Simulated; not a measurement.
# C₂W₂ (quintet): what the fields show

Input file:

```
crystal:
  periodic: [false, false, false]
  atoms:
    - {symbol: W, position_ang: [0.168392, -1.340552, -0.001354]}
    - {symbol: W, position_ang: [-0.168639, 1.340526, 0.000598]}
    - {symbol: C, position_ang: [1.229769, 0.154890, -0.405344]}
    - {symbol: C, position_ang: [-1.229522, -0.154855, 0.406100]}
basis:
  gaussian: {orbitals: def2-TZVP, initial_orbitals: start.molden}
magnetization: {spin_polarized: true, initial_magnetization: 4}
hamiltonian: {xc: pbe0, dispersion: d4}
scf: {omitted_lower_state_checks: [starts]}
output: {orbitals: {seedname: orbitals}}
```

Run with:

```sh
dft run in.yaml --threads 4 --pin off --events-out ev --progress --plain --max-ram 3916MiB
```

Geometry: PBE0-D4/def2-TZVP; ⟨S²⟩ = 6.17, above the pure value of 6.00; core potentials replace the inner electrons of W.

Theory: UKS PBE0-D4/def2-TZVP.

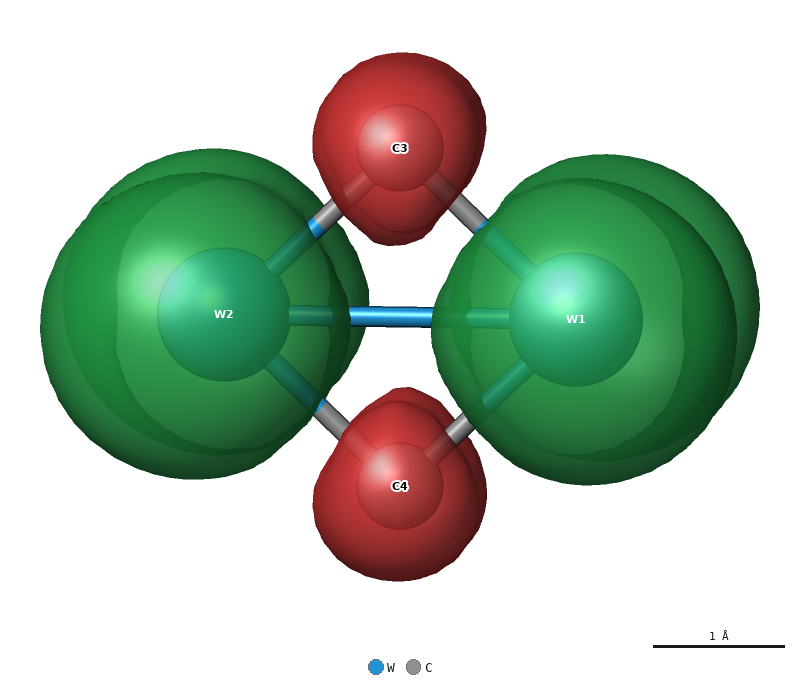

Figure 1. Isosurfaces of the spin density (α minus β) at +0.05 (green) and −0.05 e/Å³ (red), seen across its widest extent.

### Where is the unpaired spin?

The unpaired spin (4 electrons) lies mostly on W1 (about 2.2) and W2 (about 2.2), in electrons by Hirshfeld's partition, with opposite, polarisation-induced spin on C3 and C4.

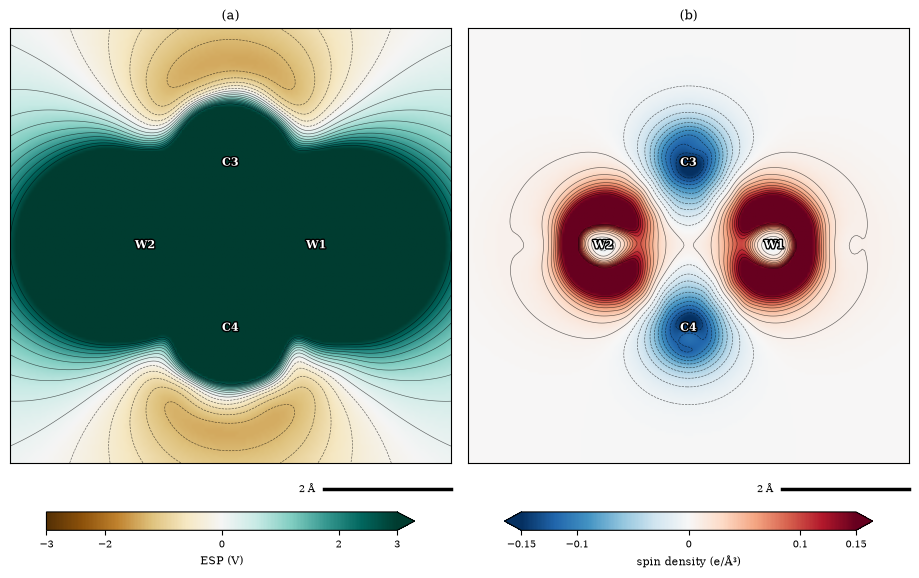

Figure 2. (a) electrostatic potential; (b) spin density on the molecular plane.

### What does the map show?

The section cuts through W and C sites. The unpaired spin (4 electrons) lies mostly on W1 (about 2.2) and W2 (about 2.2), in electrons by Hirshfeld's partition, with opposite, polarisation-induced spin on C3 and C4. Outside the dense part of the molecule the potential is most negative (−1.4 V) near C3 and C4.

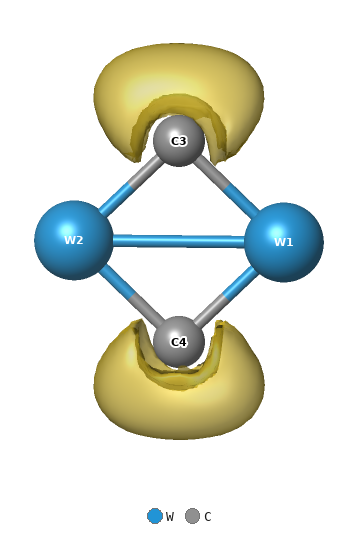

Figure 3. Isosurface of the ELF at 0.8 (yellow), seen across its widest extent. Core shells and regions of very low density are left out.

### What do the ELF domains correspond to?

At this value the surface marks out two lobes on C, pointing away from the bonds (non-bonding electrons). Profiles from the grid: C–W (1.88 Å): the ELF peaks at about 0.75 in the valence shell of C, 0.6 Å from its nucleus, and is about 0.45 at the midpoint. W–W (2.70 Å): the ELF is about 0.35 at the midpoint.

Timing: a run of the PBE0-D4/def2-TZVP single point behind this (4 atoms in its input) took 8 s on 4 threads of Arm Neoverse V1. The host was shared with other jobs. The program was a development build.
